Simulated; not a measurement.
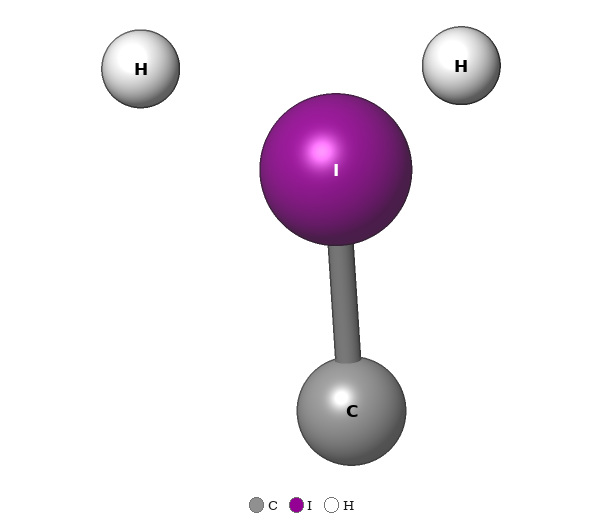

The species has charge −1 and is a spin singlet. The computed structure is the end point of a PBE0-D4/def2-TZVPD optimisation. No frequency run is at hand to confirm it as a minimum. Level of theory: RKS PBE0-D4/def2-TZVPPD, core potentials on I.

### Give the HOMO energy (Kohn–Sham orbital) at this level.

−0.22 eV.

Cost: the PBE0-D4/def2-TZVPPD run behind this (4 atoms in its input) needed 4.3 s of wall time on 2 threads of AMD EPYC 7571. The host was shared, so the time is rough. The program was a development build.
